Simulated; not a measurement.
# Run report: MoHBrCl$_{3}$F$_{3}$, nudged elastic band (part 1 of 2)

MoHBrCl$_{3}$F$_{3}$, computed with RHF/def2-SVP.

The run did not end well. It belongs to a series of runs on one base structure; here: band between the two ends.

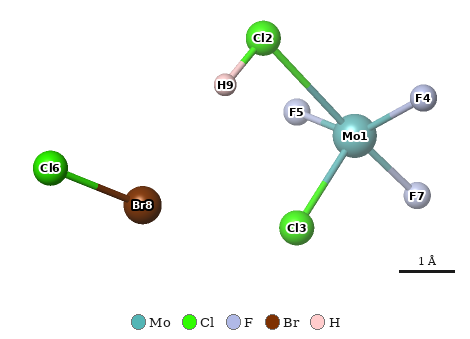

*The starting structure (ball-and-stick view, seen at a tilt; atoms are numbered from 1 in the order of the input). Sticks mark near contacts.*

### Input file
```yaml
crystal:
  periodic: [false, false, false]
  atoms:
    - { symbol: Mo, position_ang: [-0.056272, 1.237782, -0.434728] }
    - { symbol: Cl, position_ang: [-0.703135, -0.092182, 1.985117] }
    - { symbol: Cl, position_ang: [1.491013, -0.458937, -0.784892] }
    - { symbol: F, position_ang: [0.696806, 2.43253, 0.688988] }
    - { symbol: F, position_ang: [-1.666469, 0.608394, -0.952849] }
    - { symbol: Cl, position_ang: [1.568484, -4.976392, 2.522347] }
    - { symbol: F, position_ang: [0.29835, 2.185386, -1.999932] }
    - { symbol: Br, position_ang: [1.708897, -3.36274, 1.089214] }
    - { symbol: H, position_ang: [0.061926, -1.111843, 1.853135] }
basis:
  gaussian: { orbitals: def2-SVP }
hamiltonian:
  xc: hf
neb:
  order_check: false
  images: 7
  f_tol: 0.03
  max_iterations: 58
  final_atoms:
    - { symbol: Mo, position_ang: [0.41630206, 0.15843698, -0.59943779] }
    - { symbol: Cl, position_ang: [-0.01182952, -0.449435, 3.59064651] }
    - { symbol: Cl, position_ang: [2.71848502, 0.87538778, -0.37069021] }
    - { symbol: F, position_ang: [-0.10111076, 1.23911221, 0.75111412] }
    - { symbol: F, position_ang: [-1.35629116, -0.556638, -0.64918515] }
    - { symbol: Cl, position_ang: [0.00904056, -3.55481311, 0.34322245] }
    - { symbol: F, position_ang: [0.50671164, 0.14912852, -2.38539806] }
    - { symbol: Br, position_ang: [1.56119913, -2.06084719, 0.22298] }
    - { symbol: H, position_ang: [-0.34290697, 0.66166581, 3.06314814] }
  initial_path:
    images:
      - { positions_ang: [[-0.056272, 1.237782, -0.434728], [-0.703135, -0.092182, 1.985117], [1.491013, -0.458937, -0.784892], [0.696806, 2.43253, 0.688988], [-1.666469, 0.608394, -0.952849], [1.568484, -4.976392, 2.522347], [0.29835, 2.185386, -1.999932], [1.708897, -3.36274, 1.089214], [0.061926, -1.111843, 1.853135]] }
      - { positions_ang: [[-0.01053403, 0.94086377, -0.33627714], [-0.63673845, -0.09263578, 2.12747483], [1.71319628, -0.37430794, -0.47881892], [0.58116378, 2.27756575, 0.53682064], [-1.64977565, 0.5014892, -0.81687817], [1.17294013, -4.29484055, 1.84197097], [0.34929381, 1.67553932, -1.94194583], [1.68317749, -3.03213075, 1.08345419], [0.19687663, -1.13954503, 1.95059944]] }
      - { positions_ang: [[0.03520393, 0.64394554, -0.23782628], [-0.5703419, -0.09308955, 2.26983266], [1.93537956, -0.28967888, -0.17274585], [0.46552157, 2.1226015, 0.38465329], [-1.63308229, 0.3945844, -0.68090734], [0.77739626, -3.61328909, 1.16159494], [0.40023763, 1.16569265, -1.88395967], [1.65745798, -2.70152149, 1.07769437], [0.33182726, -1.16724707, 2.04806388]] }
      - { positions_ang: [[0.0809419, 0.34702731, -0.13937542], [-0.50394535, -0.09354333, 2.41219048], [2.15756285, -0.20504982, 0.13332723], [0.34987935, 1.96763724, 0.23248593], [-1.61638894, 0.28767961, -0.54493652], [0.38185238, -2.93173764, 0.48121891], [0.45118144, 0.65584597, -1.8259735], [1.63173848, -2.37091224, 1.07193456], [0.4667779, -1.1949491, 2.14552832]] }
      - { positions_ang: [[0.12667986, 0.05010908, -0.04092456], [-0.4375488, -0.09399711, 2.55454831], [2.37974613, -0.12042076, 0.43940031], [0.23423713, 1.81267299, 0.08031857], [-1.59969559, 0.18077481, -0.40896569], [-0.01369149, -2.25018619, -0.19915712], [0.50212525, 0.14599929, -1.76798733], [1.60601897, -2.04030298, 1.06617474], [0.60172853, -1.22265114, 2.24299276]] }
      - { positions_ang: [[0.19908541, 0.07719106, -0.18055287], [-0.33111898, -0.18285658, 2.81357286], [2.46443085, 0.12853138, 0.23687768], [0.15040016, 1.6692828, 0.24801746], [-1.53884448, -0.00357839, -0.46902055], [-0.00800848, -2.57634292, -0.06356223], [0.50327185, 0.1467816, -1.92234002], [1.59481401, -2.04543903, 0.85537606], [0.36556965, -0.7515719, 2.44803161]] }
      - { positions_ang: [[0.27149096, 0.10427303, -0.32018118], [-0.22468916, -0.27171606, 3.07259741], [2.54911557, 0.37748351, 0.03435505], [0.06656319, 1.5258926, 0.41571635], [-1.47799337, -0.18793159, -0.52907542], [-0.00232546, -2.90249965, 0.07203266], [0.50441844, 0.14756391, -2.0766927], [1.58360905, -2.05057508, 0.64457737], [0.12941078, -0.28049266, 2.65307045]] }
      - { positions_ang: [[0.34389651, 0.131355, -0.45980949], [-0.11825934, -0.36057553, 3.33162196], [2.6338003, 0.62643565, -0.16816758], [-0.01727379, 1.38250241, 0.58341523], [-1.41714226, -0.37228479, -0.58913029], [0.00335755, -3.22865638, 0.20762756], [0.50556504, 0.14834621, -2.23104538], [1.57240409, -2.05571114, 0.43377869], [-0.1067481, 0.19058657, 2.8581093]] }
      - { positions_ang: [[0.41630206, 0.15843698, -0.59943779], [-0.01182952, -0.449435, 3.59064651], [2.71848502, 0.87538778, -0.37069021], [-0.10111076, 1.23911221, 0.75111412], [-1.35629116, -0.556638, -0.64918515], [0.00904056, -3.55481311, 0.34322245], [0.50671164, 0.14912852, -2.38539806], [1.56119913, -2.06084719, 0.22298], [-0.34290697, 0.66166581, 3.06314814]] }
```

Run on 4 threads of Arm Neoverse V2, 24 GiB of memory available, shared host.

Run as:
```bash
dft run input.yaml --threads 4 --pin off --max-ram 5120MiB --backend cpu --events-out ev --progress --plain --runs-dir out
```

### The program's output
```
Engine: dft, aarch64-unknown-linux-gnu
Functional definition: HF
  exchange = exact_x
  correlation = 0
1676 factors; integrals over basis functions are off by at most 2.9e-4 eV
mean field evaluation 1: about -117432.8040 eV, gradient 8.1e1 eV
mean field evaluation 2: about -117433.0490 eV, gradient 8.1e1 eV
mean field evaluation 4: about -117423.4611 eV, gradient 7.7e1 eV
mean field evaluation 8: about -117456.0049 eV, gradient 1.3e0 eV
mean field evaluation 16: about -117456.0712 eV, gradient 2.3e-2 eV
mean field evaluation 32: about -117452.7270 eV, gradient 1.1e0 eV
mean field evaluation 64: about -117452.4457 eV, gradient 4.8e0 eV
mean field evaluation 96: about -117421.8631 eV, gradient 1.2e2 eV
mean field evaluation 128: about -117456.0690 eV, gradient 2.0e-1 eV
mean field -117456.07116379 eV, -4316.4310006849 hartree, gradient 1.3e-5 eV, S^2 0.000000; 0 other end points of the search recorded, 0 dependent functions left out
the calculation of the forces begins
reference -117456.07116379 eV, -4316.4310006849 hartree; 64, 64 occupied and 100, 100 virtual orbitals, 1676 factors
1677 factors; integrals over basis functions are off by at most 2.9e-4 eV
mean field evaluation 160: about -117451.9491 eV, gradient 1.2e1 eV
mean field evaluation 192: about -117452.2082 eV, gradient 2.1e0 eV
mean field evaluation 224: about -117356.3429 eV, gradient 2.1e2 eV
mean field -117455.09994624 eV, -4316.3953090983 hartree, gradient 1.8e-5 eV, S^2 0.000000; 0 other end points of the search recorded, 0 dependent functions left out
[... from here on the field's lines of each further geometry are left out, up to the last ...]
NEB iter   1: max|band force component| = 2.358e2 eV/Å  barrier→ = 55.1930 eV  barrier← = 54.2218 eV  Δτ_max = 0.2000 Å  (2337 SCF iters)
NEB iter   2: max|band force component| = 7.918e1 eV/Å  barrier→ = 18.5988 eV  barrier← = 17.6276 eV  Δτ_max = 0.2000 Å  (618 SCF iters)
NEB iter   3: max|band force component| = 4.522e1 eV/Å  barrier→ = 9.9198 eV  barrier← = 8.9486 eV  Δτ_max = 0.1996 Å  (621 SCF iters)
NEB iter   4: max|band force component| = 2.307e1 eV/Å  barrier→ = 4.7556 eV  barrier← = 3.7843 eV  Δτ_max = 0.1993 Å  (628 SCF iters)
NEB iter   5: max|band force component| = 1.264e1 eV/Å  barrier→ = 3.1448 eV  barrier← = 2.1736 eV  Δτ_max = 0.2000 Å  (582 SCF iters)
NEB iter   6: max|band force component| = 4.113e0 eV/Å  barrier→ = 2.3690 eV  barrier← = 1.3978 eV  Δτ_max = 0.1985 Å  (589 SCF iters)
NEB iter   7: max|band force component| = 3.726e0 eV/Å  barrier→ = 2.1570 eV  barrier← = 1.1858 eV  Δτ_max = 0.2000 Å  (580 SCF iters)
NEB iter   8: max|band force component| = 3.648e0 eV/Å  barrier→ = 2.2631 eV  barrier← = 1.2919 eV  Δτ_max = 0.1008 Å  (587 SCF iters)
NEB iter   9: max|band force component| = 2.617e0 eV/Å  barrier→ = 1.7611 eV  barrier← = 0.7899 eV  Δτ_max = 0.1021 Å  (603 SCF iters)
NEB iter  10: max|band force component| = 1.409e0 eV/Å  barrier→ = 1.4903 eV  barrier← = 0.5191 eV  Δτ_max = 0.1014 Å  (579 SCF iters)
NEB iter  11: max|band force component| = 1.365e0 eV/Å  barrier→ = 1.3875 eV  barrier← = 0.4163 eV  Δτ_max = 0.1015 Å  (567 SCF iters)
NEB iter  12: max|band force component| = 9.992e-1 eV/Å  barrier→ = 1.3092 eV  barrier← = 0.3379 eV  Δτ_max = 0.1006 Å  (593 SCF iters)
NEB iter  13: max|band force component| = 7.826e-1 eV/Å  barrier→ = 1.2473 eV  barrier← = 0.2761 eV  Δτ_max = 0.1016 Å  (583 SCF iters)
NEB iter  14: max|band force component| = 1.354e0 eV/Å  barrier→ = 1.1552 eV  barrier← = 0.1840 eV  Δτ_max = 0.0504 Å  (588 SCF iters)
NEB iter  15: max|band force component| = 3.847e-1 eV/Å  barrier→ = 1.1273 eV  barrier← = 0.1560 eV  CI = image 6  Δτ_max = 0.1027 Å  (588 SCF iters)
NEB iter  16: max|band force component| = 5.540e-1 eV/Å  barrier→ = 1.1079 eV  barrier← = 0.1367 eV  CI = image 6  Δτ_max = 0.0504 Å  (574 SCF iters)
NEB iter  17: max|band force component| = 5.710e-1 eV/Å  barrier→ = 1.0986 eV  barrier← = 0.1274 eV  CI = image 6  Δτ_max = 0.0251 Å  (581 SCF iters)
NEB iter  18: max|band force component| = 2.088e-1 eV/Å  barrier→ = 1.0953 eV  barrier← = 0.1241 eV  CI = image 6  Δτ_max = 0.0504 Å  (553 SCF iters)
NEB iter  19: max|band force component| = 1.205e-1 eV/Å  barrier→ = 1.0896 eV  barrier← = 0.1184 eV  CI = image 6  Δτ_max = 0.0502 Å  (553 SCF iters)
NEB iter  20: max|band force component| = 1.764e-1 eV/Å  barrier→ = 1.0963 eV  barrier← = 0.1250 eV  CI = image 6  Δτ_max = 0.0250 Å  (568 SCF iters)
NEB iter  21: max|band force component| = 1.592e-1 eV/Å  barrier→ = 1.0991 eV  barrier← = 0.1279 eV  CI = image 6  Δτ_max = 0.0250 Å  (578 SCF iters)
NEB iter  22: max|band force component| = 1.189e-1 eV/Å  barrier→ = 1.1016 eV  barrier← = 0.1303 eV  CI = image 6  Δτ_max = 0.0502 Å  (556 SCF iters)
NEB iter  23: max|band force component| = 1.118e-1 eV/Å  barrier→ = 1.1055 eV  barrier← = 0.1343 eV  CI = image 6  Δτ_max = 0.0502 Å  (576 SCF iters)
NEB iter  24: max|band force component| = 1.435e-1 eV/Å  barrier→ = 1.1082 eV  barrier← = 0.1370 eV  CI = image 6  Δτ_max = 0.0252 Å  (557 SCF iters)
NEB iter  25: max|band force component| = 9.919e-2 eV/Å  barrier→ = 1.1089 eV  barrier← = 0.1377 eV  CI = image 6  Δτ_max = 0.0251 Å  (561 SCF iters)
NEB iter  26: max|band force component| = 8.645e-2 eV/Å  barrier→ = 1.1088 eV  barrier← = 0.1376 eV  CI = image 6  Δτ_max = 0.0250 Å  (566 SCF iters)
NEB iter  27: max|band force component| = 8.747e-2 eV/Å  barrier→ = 1.1083 eV  barrier← = 0.1371 eV  CI = image 6  Δτ_max = 0.0250 Å  (566 SCF iters)
NEB iter  28: max|band force component| = 8.825e-2 eV/Å  barrier→ = 1.1077 eV  barrier← = 0.1365 eV  CI = image 6  Δτ_max = 0.0501 Å  (579 SCF iters)
NEB iter  29: max|band force component| = 9.392e-2 eV/Å  barrier→ = 1.1073 eV  barrier← = 0.1360 eV  CI = image 6  Δτ_max = 0.0500 Å  (569 SCF iters)
NEB iter  30: max|band force component| = 1.383e-1 eV/Å  barrier→ = 1.1079 eV  barrier← = 0.1367 eV  CI = image 6  Δτ_max = 0.0251 Å  (574 SCF iters)
NEB iter  31: max|band force component| = 1.018e-1 eV/Å  barrier→ = 1.1082 eV  barrier← = 0.1370 eV  CI = image 6  Δτ_max = 0.0251 Å  (551 SCF iters)
NEB iter  32: max|band force component| = 8.406e-2 eV/Å  barrier→ = 1.1073 eV  barrier← = 0.1361 eV  CI = image 6  Δτ_max = 0.0251 Å  (536 SCF iters)
NEB iter  33: max|band force component| = 1.188e-1 eV/Å  barrier→ = 1.1067 eV  barrier← = 0.1355 eV  CI = image 6  Δτ_max = 0.0125 Å  (550 SCF iters)
NEB iter  34: max|band force component| = 1.320e-1 eV/Å  barrier→ = 1.1065 eV  barrier← = 0.1353 eV  CI = image 6  Δτ_max = 0.0125 Å  (566 SCF iters)
NEB iter  35: max|band force component| = 1.370e-1 eV/Å  barrier→ = 1.1065 eV  barrier← = 0.1353 eV  CI = image 6  Δτ_max = 0.0250 Å  (557 SCF iters)
NEB iter  36: max|band force component| = 1.461e-1 eV/Å  barrier→ = 1.1064 eV  barrier← = 0.1352 eV  CI = image 6  Δτ_max = 0.0500 Å  (572 SCF iters)
NEB iter  37: max|band force component| = 1.649e-1 eV/Å  barrier→ = 1.1064 eV  barrier← = 0.1352 eV  CI = image 6  Δτ_max = 0.1001 Å  (556 SCF iters)
NEB iter  38: max|band force component| = 1.714e-1 eV/Å  barrier→ = 1.1064 eV  barrier← = 0.1352 eV  CI = image 6  Δτ_max = 0.0500 Å  (550 SCF iters)
NEB iter  39: max|band force component| = 1.624e-1 eV/Å  barrier→ = 1.1064 eV  barrier← = 0.1352 eV  CI = image 6  Δτ_max = 0.0502 Å  (542 SCF iters)
NEB iter  40: max|band force component| = 1.430e-1 eV/Å  barrier→ = 1.1064 eV  barrier← = 0.1352 eV  CI = image 6  Δτ_max = 0.0499 Å  (546 SCF iters)
NEB iter  41: max|band force component| = 1.448e-1 eV/Å  barrier→ = 1.1064 eV  barrier← = 0.1352 eV  CI = image 6  Δτ_max = 0.0499 Å  (554 SCF iters)
NEB iter  42: max|band force component| = 1.226e-1 eV/Å  barrier→ = 1.1064 eV  barrier← = 0.1352 eV  CI = image 6  Δτ_max = 0.0501 Å  (543 SCF iters)
NEB iter  43: max|band force component| = 1.071e-1 eV/Å  barrier→ = 1.1064 eV  barrier← = 0.1352 eV  CI = image 6  Δτ_max = 0.0501 Å  (546 SCF iters)
NEB iter  44: max|band force component| = 8.830e-2 eV/Å  barrier→ = 1.1064 eV  barrier← = 0.1352 eV  CI = image 6  Δτ_max = 0.0500 Å  (552 SCF iters)
NEB iter  45: max|band force component| = 9.347e-2 eV/Å  barrier→ = 1.1064 eV  barrier← = 0.1352 eV  CI = image 6  Δτ_max = 0.0501 Å  (561 SCF iters)
NEB iter  46: max|band force component| = 9.547e-2 eV/Å  barrier→ = 1.1064 eV  barrier← = 0.1352 eV  CI = image 6  Δτ_max = 0.0500 Å  (553 SCF iters)
NEB iter  47: max|band force component| = 9.932e-2 eV/Å  barrier→ = 1.1064 eV  barrier← = 0.1352 eV  CI = image 6  Δτ_max = 0.0501 Å  (559 SCF iters)
NEB iter  48: max|band force component| = 1.059e-1 eV/Å  barrier→ = 1.1064 eV  barrier← = 0.1352 eV  CI = image 6  Δτ_max = 0.0501 Å  (550 SCF iters)
NEB iter  49: max|band force component| = 1.036e-1 eV/Å  barrier→ = 1.1064 eV  barrier← = 0.1352 eV  CI = image 6  Δτ_max = 0.0501 Å  (572 SCF iters)
NEB iter  50: max|band force component| = 9.580e-2 eV/Å  barrier→ = 1.1064 eV  barrier← = 0.1352 eV  CI = image 6  Δτ_max = 0.0501 Å  (557 SCF iters)
NEB iter  51: max|band force component| = 1.071e-1 eV/Å  barrier→ = 1.1064 eV  barrier← = 0.1352 eV  CI = image 6  Δτ_max = 0.0250 Å  (558 SCF iters)
NEB iter  52: max|band force component| = 1.098e-1 eV/Å  barrier→ = 1.1064 eV  barrier← = 0.1352 eV  CI = image 6  Δτ_max = 0.0250 Å  (550 SCF iters)
NEB iter  53: max|band force component| = 1.111e-1 eV/Å  barrier→ = 1.1064 eV  barrier← = 0.1352 eV  CI = image 6  Δτ_max = 0.0250 Å  (564 SCF iters)
NEB iter  54: max|band force component| = 1.157e-1 eV/Å  barrier→ = 1.1064 eV  barrier← = 0.1352 eV  CI = image 6  Δτ_max = 0.0250 Å  (550 SCF iters)
NEB iter  55: max|band force component| = 1.195e-1 eV/Å  barrier→ = 1.1064 eV  barrier← = 0.1352 eV  CI = image 6  Δτ_max = 0.0501 Å  (553 SCF iters)
NEB iter  56: max|band force component| = 1.273e-1 eV/Å  barrier→ = 1.1064 eV  barrier← = 0.1352 eV  CI = image 6  Δτ_max = 0.0983 Å  (566 SCF iters)
NEB iter  57: max|band force component| = 1.907e-1 eV/Å  barrier→ = 1.1064 eV  barrier← = 0.1352 eV  CI = image 6  Δτ_max = 0.0503 Å  (553 SCF iters)
the calculation of the forces begins
reference -117454.96477406 eV, -4316.3903416122 hartree; 64, 64 occupied and 100, 100 virtual orbitals, 1676 factors
these checks for a lower state are left out or cut short: starts, cluster_reference, orbital_swaps, neighbouring_geometries, increment
1677 factors; integrals over basis functions are off by at most 4.0e-4 eV
mean field -117455.03848005 eV, -4316.3930502573 hartree, gradient 2.1e-5 eV, S^2 0.000000; 0 other end points of the search recorded, 0 dependent functions left out
the calculation of the forces begins
reference -117455.03848005 eV, -4316.3930502573 hartree; 64, 64 occupied and 100, 100 virtual orbitals, 1677 factors
NEB iter  58: max|band force component| = 2.025e-1 eV/Å  barrier→ = 1.1064 eV  barrier← = 0.1352 eV  CI = image 6  Δτ_max = 0.0503 Å  (546 SCF iters)
```

Time and hardware: the run behind this (9 atoms in its input) lasted 34 min of wall time on 4 threads of Arm Neoverse V2. The machine was shared, so the time is rough. The program was a development build.
